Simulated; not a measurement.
# CdF2 (model cell, started as CdI2 type): a soft mode frozen in, part 2 of 2

Aim: this structure of CdF2 (model cell, started as CdI2 type) is to be tested for unstable modes, and one is followed downhill.

DFT LDA, scalar-relativistic, plane waves, PAW.

So far, highest frequency on the path or at a solved wavevector (cm⁻¹): step 2 (phonons on a q mesh) 424. Also lowest frequency on the path (cm⁻¹): step 2 -40.8.

The structure was built from a prototype and need not be the compound's stable phase.

### Step 5. Energy along the mode, all amplitudes (two of the runs are shown above)

An imaginary frequency means negative curvature, so the energy should fall and then rise again as anharmonic terms take over.

This step gave:

```yaml
depth_at_the_lowest_point_sampled: 8.597 meV/atom
largest_atomic_shift_at_that_point: 0.45 Å
```

Table of energy from the parent by largest atomic shift:

```tsv
largest atomic shift (Å)	energy from the parent (meV/atom)
0.000	0
0.040	-0.134
0.080	-0.529
0.140	-1.56
0.220	-3.51
0.320	-6.22
0.450	-8.60
0.600	-7.67
```

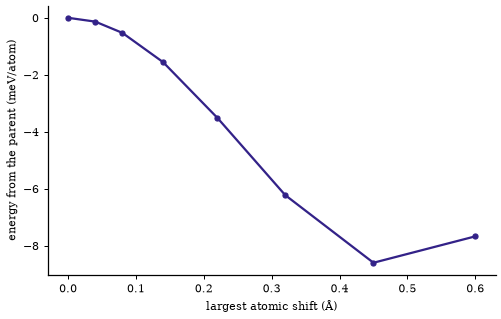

Energy from the parent, plotted against largest atomic shift.

Displacement at unit largest shift by atom:

```tsv
atom	x (Å)	y (Å)	z (Å)	size
Cd1	0.00	0.00	0.00	0.00
Cd2	0.00	0.00	-1.00	1.00
Cd3	0.00	0.00	1.00	1.00
F4	-0.22	0.39	0.00	0.44
F5	0.44	0.00	0.00	0.44
F6	-0.22	-0.39	0.00	0.44
F7	-0.44	0.00	0.00	0.44
F8	0.22	-0.39	0.00	0.44
F9	0.22	0.39	0.00	0.44
```

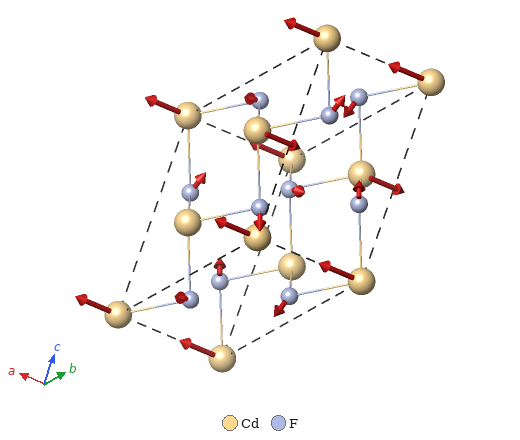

Displacement at unit largest shift as arrows, the longest 1 Å. Some periodic images of atoms are drawn too.

The lowest of the steps tried is at 0.45 Å, 8.60 meV/atom below the parent; the bottom of the well need not coincide with a step.

### Step 6. Relaxation from the frozen mode

Starting from the lowest point found, all atoms and the cell are let go, so that strain and other modes of the same symmetry can join in.

input.yaml reads:

```yaml
crystal:
  lattice:
    - [0.0, 0.0, 3.9035812096]
    - [5.1812840788, 2.9914157576, 0.0]
    - [1.0e-10, 5.9828315153, 0.0]
  atoms:
    - { symbol: Cd, position: [2.431e-06, 0.3333333333, 0.3333333333] }
    - { symbol: Cd, position: [-0.1152770088, 0.6666665137, 0.6666668196] }
    - { symbol: Cd, position: [0.1152787596, 1.529e-07, 0.9999998471] }
    - { symbol: F, position: [0.2467407493, -0.0192966202, 0.3719241238] }
    - { symbol: F, position: [0.2467426066, 0.3719241239, 0.6473712672] }
    - { symbol: F, position: [0.2467416779, 0.6473696965, 0.9807060089] }
    - { symbol: F, position: [0.7532573934, 0.2947425428, 1.0192945203] }
    - { symbol: F, position: [0.7532592507, 0.6859620662, 0.2947425428] }
    - { symbol: F, position: [0.753258322, 1.0192939911, 0.6859636368] }
kpoints:
  mp_grid: { grid: [6, 6, 6] }
hamiltonian:
  xc: lda
scf:
  occupations: { method: fixed }
output:
  forces: true
  stress: true
  eigenvalues: true
relax:
  adjacent_minimum: "off"
  f_tol: 0.002
  max_steps: 120
  cell: { stress_tol: 0.03 }
```

On the command line:

```
dft run input.yaml --threads 4 --pin off --max-ram 7168MiB --backend cpu --events-out ev --progress --plain --runs-dir out
```

Numbers of over 12 decimals in the logs are rounded to 6 here.

Output:

```text
[...]
Crystal: 9 atoms, lattice volume = 121.006 Å³
Basis set: ecut = 420 eV, 2341 PW (Γ)
Bands: 62, of which v1, the nominal top of the filled ones, is band 51 counted from 1 (50 counted from 0)
Symmetry: 6 space group operations
[...]
k-points: 44 of 216
[...]
SCF iter   1: F=—  HF=-29118.085113 eV  |F-HF|=—  |Δ(HF+E_count)|=         —  Δρ=2.33e-2  dr2=4.76e-1  ethr=1.77e-3  ⟨swp⟩=4.6  Hψ=8419  notcnv=0  defer=370
[...]
SCF iter   7: F=-29117.943823 eV  HF=-29117.943823 eV  |F-HF|=2.39e-9  |Δ(HF+E_count)|=   1.15e-7  Δρ=3.26e-6  dr2=1.43e-8  ethr=9.80e-11  ⟨swp⟩=10.4  Hψ=12480  notcnv=0
SCF 1 converged in 7 iterations: F = -29117.943823 eV  dr2 = 1.43e-8
[...]
relax step   1: F+E_penalty+E_count = -29117.94382328 eV  Δ(F+E_penalty+E_count) = +0.000e0 eV  max|allowed force component| = 1.802e-1 eV/Å  Δτ_max = 0.0000 Å  P = -4.614 GPa  Ω = 121.006 Å³  (7 SCF iters, dr2 threshold 1.00e-7 eV, accepted)
Crystal: 9 atoms, lattice volume = 110.765 Å³
Basis set: ecut = 420 eV, 2161 PW (Γ)
[...]
iter 1 solved again at ethr=4.30e-4 eV; its pass at ethr=3.10e-3 eV (dr2=4.38e-1 eV) is discarded
[...]
SCF iter   7: F=-29118.166391 eV  HF=-29118.166391 eV  |F-HF|=4.01e-8  |Δ(HF+E_count)|=   1.41e-6  Δρ=1.15e-5  dr2=1.28e-7  ethr=8.82e-10  ⟨swp⟩=9.7  Hψ=12594  notcnv=0
SCF 2 converged in 7 iterations: F = -29118.166391 eV  dr2 = 1.28e-7
[...]
relax step   2: F+E_penalty+E_count = -29118.16639105 eV  Δ(F+E_penalty+E_count) = -2.226e-1 eV  max|allowed force component| = 5.017e-1 eV/Å  Δτ_max = 0.0719 Å  P = +1.010 GPa  Ω = 110.765 Å³  energy of the carried Pulay correction = +5.730e-2 eV  (7 SCF iters, dr2 threshold 9.00e-7 eV, accepted)
Crystal: 9 atoms, lattice volume = 105.582 Å³
Basis set: ecut = 420 eV, 2101 PW (Γ)
[...]
SCF iter   7: F=-29118.407444 eV  HF=-29118.407444 eV  |F-HF|=4.24e-8  |Δ(HF+E_count)|=   2.56e-6  Δρ=1.87e-5  dr2=2.83e-7  ethr=8.82e-10  ⟨swp⟩=8.9  Hψ=14740  notcnv=0
SCF 3 converged in 7 iterations: F = -29118.407444 eV  dr2 = 2.83e-7
relax step   3: F+E_penalty+E_count = -29118.40744423 eV  Δ(F+E_penalty+E_count) = -2.411e-1 eV  max|allowed force component| = 7.943e-1 eV/Å  Δτ_max = 0.1950 Å  P = +3.301 GPa  Ω = 105.582 Å³  energy of the carried Pulay correction = +8.828e-2 eV  (7 SCF iters, dr2 threshold 9.00e-7 eV, accepted)
[... from here on, the SCF cycles and remarks between the steps are left out ...]
relax step   4: F+E_penalty+E_count = -29118.64997479 eV  Δ(F+E_penalty+E_count) = -2.425e-1 eV  max|allowed force component| = 5.015e-1 eV/Å  Δτ_max = 0.1944 Å  P = +2.990 GPa  Ω = 102.928 Å³  energy of the carried Pulay correction = +1.047e-1 eV  (7 SCF iters, dr2 threshold 9.00e-7 eV, accepted)
relax step   5: F+E_penalty+E_count = -29118.72406598 eV  Δ(F+E_penalty+E_count) = -7.409e-2 eV  max|allowed force component| = 6.635e-2 eV/Å  Δτ_max = 0.0769 Å  P = -0.803 GPa  Ω = 104.807 Å³  energy of the carried Pulay correction = +9.303e-2 eV  (6 SCF iters, dr2 threshold 9.00e-7 eV, accepted)
relax step   6: F+E_penalty+E_count = -29118.73283040 eV  Δ(F+E_penalty+E_count) = -8.764e-3 eV  max|allowed force component| = 4.095e-3 eV/Å  Δτ_max = 0.0158 Å  P = +0.044 GPa  Ω = 104.178 Å³  energy of the carried Pulay correction = +9.691e-2 eV  (5 SCF iters, dr2 threshold 9.00e-7 eV, accepted)
relax step   7: F+E_penalty+E_count = -29118.73261487 eV  Δ(F+E_penalty+E_count) = +2.155e-4 eV  max|allowed force component| = 7.057e-4 eV/Å  Δτ_max = 0.0011 Å  P = -0.007 GPa  Ω = 104.215 Å³  energy of the carried Pulay correction = +9.668e-2 eV  (5 SCF iters, dr2 threshold 7.42e-9 eV, accepted)
relax step   8: F+E_penalty+E_count = -29118.69233580 eV  Δ(F+E_penalty+E_count) = +4.028e-2 eV  max|allowed force component| = 1.504e-3 eV/Å  Δτ_max = 0.0000 Å  P = -0.800 GPa  Ω = 104.215 Å³  stress off target by 9.22e-1 GPa  SCF on the basis re-selected at this cell (its energy is not comparable with the rows above)  (7 SCF iters)
relax step   9: F+E_penalty+E_count = -29118.69811972 eV  Δ(F+E_penalty+E_count) = -5.784e-3 eV  max|allowed force component| = 1.237e-2 eV/Å  Δτ_max = 0.0014 Å  P = -0.017 GPa  Ω = 103.575 Å³  energy of the carried Pulay correction = +3.952e-3 eV  (5 SCF iters, dr2 threshold 9.00e-7 eV, accepted)
relax step  10: F+E_penalty+E_count = -29118.69842009 eV  Δ(F+E_penalty+E_count) = -3.004e-4 eV  max|allowed force component| = 1.329e-3 eV/Å  Δτ_max = 0.0042 Å  P = -0.012 GPa  Ω = 103.538 Å³  energy of the carried Pulay correction = +4.182e-3 eV  (5 SCF iters, dr2 threshold 9.56e-9 eV, accepted)
relax step  11: F+E_penalty+E_count = -29118.69428530 eV  Δ(F+E_penalty+E_count) = +4.135e-3 eV  max|allowed force component| = 1.385e-3 eV/Å  Δτ_max = 0.0000 Å  P = -0.062 GPa  Ω = 103.538 Å³  stress off target by 9.87e-2 GPa  SCF on the basis re-selected at this cell (its energy is not comparable with the rows above)  (5 SCF iters)
relax step  12: F+E_penalty+E_count = -29118.69468043 eV  Δ(F+E_penalty+E_count) = -3.951e-4 eV  max|allowed force component| = 3.435e-4 eV/Å  Δτ_max = 0.0002 Å  P = -0.001 GPa  Ω = 103.480 Å³  energy of the carried Pulay correction = +3.736e-4 eV  (4 SCF iters, dr2 threshold 2.44e-8 eV, accepted)
[...]
SCF iter   5: F=-29118.693852 eV  HF=-29118.693852 eV  |F-HF|=1.46e-11  |Δ(HF+E_count)|=  2.18e-11  Δρ=1.33e-7  dr2=1.46e-11  ethr=1.00e-12  ⟨swp⟩=8.8  Hψ=12847  notcnv=0
SCF 13 converged in 5 iterations: F = -29118.693852 eV  dr2 = 1.46e-11
relax step  13: F+E_penalty+E_count = -29118.69385207 eV  Δ(F+E_penalty+E_count) = +8.284e-4 eV  max|allowed force component| = 2.659e-4 eV/Å  Δτ_max = 0.0000 Å  P = -0.004 GPa  Ω = 103.480 Å³  stress off target by 7.63e-3 GPa  SCF on the basis re-selected at this cell (its energy is not comparable with the rows above)  (5 SCF iters)
[...]
SCF converged after 5 iterations
Free energy (F): -29118.693852 eV
[...]
Internal energy: -29118.693852 eV  (E = F + TS)
E sigma→0 (E₀):  -29118.693852 eV
Fermi energy:    7.906270 eV
[...]
--- Forces (eV/Å), atoms counted from 1 ---
  atom   1  Cd     0.00000000     0.00000000    -0.00000000
  atom   2  Cd     0.00000000    -0.00000000     0.00026589
  atom   3  Cd    -0.00000000     0.00000000    -0.00026589
  atom   4  F      0.00016564     0.00020785     0.00006941
  atom   5  F      0.00009718    -0.00024738     0.00006941
  atom   6  F     -0.00026283     0.00003953     0.00006941
  atom   7  F     -0.00009718     0.00024738    -0.00006941
  atom   8  F     -0.00016564    -0.00020785    -0.00006941
  atom   9  F      0.00026283    -0.00003953    -0.00006941
  max |Σ_I F_I| component: 2.28e-18 eV/Å
--- Stress (GPa, compression-positive) ---
       -0.001805      -0.000000       0.000000
        0.000000      -0.001805       0.000000
        0.000000      -0.000000      -0.007634
  P = ⅓ Tr σ = -0.0037 GPa (-0.037 kbar)
--- Band table (eV; the first three rows and the last of 44) ---
  k-point 0: bands = [... 47 lower, 7.2917, 7.5999, 7.7285, 7.7285, 10.6888, 15.4041, 15.7109, 18.6094, ... 7 higher]
  k-point 1: bands = [... 47 lower, 7.3664, 7.5713, 7.6965, 7.7536, 11.1388, 15.3120, 15.4606, 18.1194, ... 7 higher]
  k-point 2: bands = [... 47 lower, 7.3866, 7.4853, 7.5798, 7.8401, 12.1536, 14.5158, 15.3449, 17.5460, ... 7 higher]
  k-point 43: bands = [... 47 lower, 7.3745, 7.5094, 7.6472, 7.6472, 15.4896, 15.5829, 15.5829, 15.5867, ... 7 higher]
--- Relaxed structure (10 steps of the walk, 10 accepted, 3 SCFs on fresh bases) ---
  F+E_penalty+E_count = -29118.69385207 eV   max|allowed force component| = 2.659e-4 eV/Å   (the final SCF, on the basis selected at the relaxed cell)
  cell:  # Å, volume = 103.4795 Å³
    - [-3.68754563007323e-17, 0, 3.492673]
    - [5.065398, 2.924509, -4.894536692623342e-17]
    - [7.710364610918318e-11, 5.849018, 0]
  atoms:
    - { symbol: Cd, position: [-1.4200703836485127e-19, 0.333333, 0.333333] }
    - { symbol: Cd, position: [-0.256108, 0.666667, 0.666667] }
    - { symbol: Cd, position: [0.256108, -1.7469944673484466e-17, 1.0] }
    - { symbol: F, position: [0.249977, -0.047019, 0.414139] }
    - { symbol: F, position: [0.249977, 0.414139, 0.632880] }
    - { symbol: F, position: [0.249977, 0.632880, 0.952981] }
    - { symbol: F, position: [0.750023, 0.252528, 1.033787] }
    - { symbol: F, position: [0.750023, 0.713685, 0.252528] }
    - { symbol: F, position: [0.750023, 1.033787, 0.713685] }
```

Elapsed: 49 s, on 4 threads of Arm Neoverse V2, shared host; peak memory 0.59 GiB.

Step by step:

```tsv
step	energy less that of the first step (eV)	largest force component (eV/Å)	pressure (GPa)	volume (Å³)
1	0.0000	0.1802	-4.61	121.01
2	-0.2226	0.5017	1.01	110.76
3	-0.4636	0.7943	3.30	105.58
4	-0.7062	0.5015	2.99	102.93
5	-0.7802	0.0664	-0.80	104.81
6	-0.7890	0.0041	0.04	104.18
7	-0.7888	0.0007	-0.01	104.22
8*	-0.7485	0.0015	-0.80	104.22
9	-0.7543	0.0124	-0.02	103.57
10	-0.7546	0.0013	-0.01	103.54
11*	-0.7505	0.0014	-0.06	103.54
12	-0.7509	0.0003	0.00	103.48
13*	-0.7500	0.0003	0.00	103.48
```

Relaxation steps marked * repeat the geometry before them on a plane-wave basis chosen anew for their cell, so energy and pressure can jump there.

The run keeps the 6 symmetry operations that it works with, so distortions that break them were not tested.

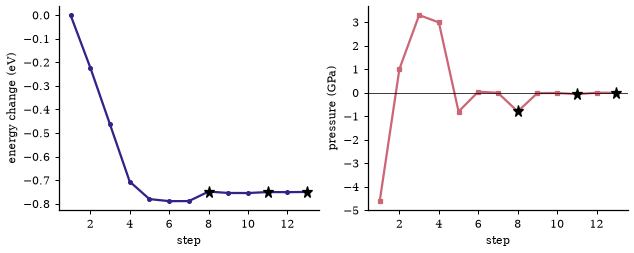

Energy and pressure along the relaxation. Stars mark steps on a basis chosen anew.

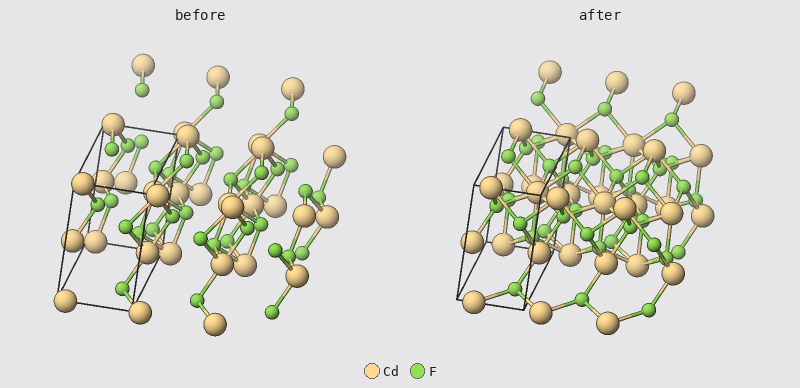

Before and after, at one scale. Bonds to atoms that aren't drawn are left out.

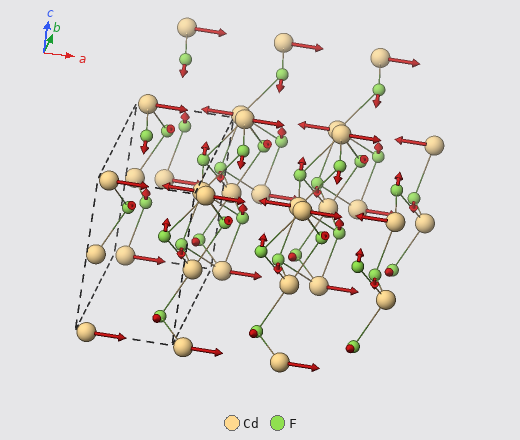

Displacements in the relaxation, exaggerated, measured against the changing cell; the longest in the cell stands for 0.49 Å. Bonds to atoms that aren't drawn are left out. 3×2×1 cells are drawn. Some periodic images of atoms are drawn too.

```tsv
cell as run	before	after	change
a (Å)	3.904	3.493	-10.5 %
b (Å)	5.983	5.849	-2.2 %
c (Å)	5.983	5.849	-2.2 %
volume (Å³/atom)	13.45	11.50	-14.5 %
```

The atoms that moved most (Å, as changes of fractional coordinates times the final cell):

```tsv
atom	dx	dy	dz	length
Cd2	0.000	0.000	-0.492	0.492
Cd3	0.000	0.000	0.492	0.492
F6	-0.073	-0.205	0.011	0.218
F7	-0.214	-0.039	-0.011	0.218
F4	-0.140	0.166	0.011	0.218
F8	0.140	-0.166	-0.011	0.218
F5	0.214	0.039	0.011	0.218
F9	0.073	0.205	-0.011	0.218
```

The relaxed structure:

```cif
data_structure
_symmetry_space_group_name_H-M 'P 1'
_symmetry_Int_Tables_number 1
_cell_length_a 3.4927
_cell_length_b 5.8490
_cell_length_c 5.8490
_cell_angle_alpha 60.000
_cell_angle_beta 90.000
_cell_angle_gamma 90.000
_cell_volume 103.48
loop_
_atom_site_label
_atom_site_type_symbol
_atom_site_fract_x
_atom_site_fract_y
_atom_site_fract_z
_atom_site_occupancy
Cd1 Cd 0.00000 0.33333 0.33333 1
Cd2 Cd 0.74389 0.66667 0.66667 1
Cd3 Cd 0.25611 0.00000 0.00000 1
F4 F 0.24998 0.95298 0.41414 1
F5 F 0.24998 0.41414 0.63288 1
F6 F 0.24998 0.63288 0.95298 1
F7 F 0.75002 0.25253 0.03379 1
F8 F 0.75002 0.71369 0.25253 1
F9 F 0.75002 0.03379 0.71369 1
```

This step gave:

- pressure: -0.003748 GPa
- gap on the k-mesh: 2.783 eV
- volume per atom: 11.50 Å³

The distorted start has space group P-3; the relaxation ends in P-3.

### Step 7. The phases reached

The phases reached along the modes that were followed are set side by side.

Energies are those of the first relaxation, on the mesh of the frozen mode; space group, volume and gap are those of the last relaxation. Phases, by row:

```tsv
mode frozen in	space group	energy from parent (meV/atom)	volume (Å³/atom)	gap on mesh (eV)	lowest zone-centre optical mode (cm⁻¹)	largest shift (Å)
parent	P-3m1	0	13.45	2.795	–	–
q = (0.333, 0.333, 0), 41i cm⁻¹	P-3	-91.93	11.5	2.783	–	0.895
```

### Step 8. Results

* unstable mode of the parent: q = (0.333, 0.333, 0), 41i cm⁻¹
* depth at the lowest point sampled: 8.60 meV/atom
* largest atomic shift at that point: 0.45 Å
* space group reached (within 0.01 Å): P-3
* energy gained over the parent (first relaxation, on the mesh of the frozen mode): 91.9 meV/atom
* volume per atom, phase reached: 11.5 Å³
* gap on the k-mesh, phase reached: 2.78 eV

What this shows: Along this mode the structure falls into P-3, 91.9 meV/atom below the parent. At the parent's cell the well is 8.597 meV/atom deep on the steps tried, with its lowest point at a shift of 0.45 Å. Relaxing atoms and cell changes the gain by +83.34 meV/atom against the lowest step (energies at zero smearing). Most of the total comes from this relaxation. The modes of the phase reached were not computed on this path. Each path keeps the symmetry of its pattern, so a lower phase may lie along a pattern not tried. The program warns that the interpolation holds no quadrupole term, so branches close to Γ can be off in this crystal. The volume moved by more than a tenth on the k mesh of the start, so the energy gain is rough. The starting cell was built on a prototype and not taken from a measurement, so the phase need not exist.

[Logs are printed without paths, hosts, clocks, repeated set-up lines and the standing remarks that a program may print on its own settings, such as how far it seeks lower states.]

[Hosts, paths, dates, database ids (printed as entryN), source tags and the programs' standing remarks are cut or masked in the printed files.]
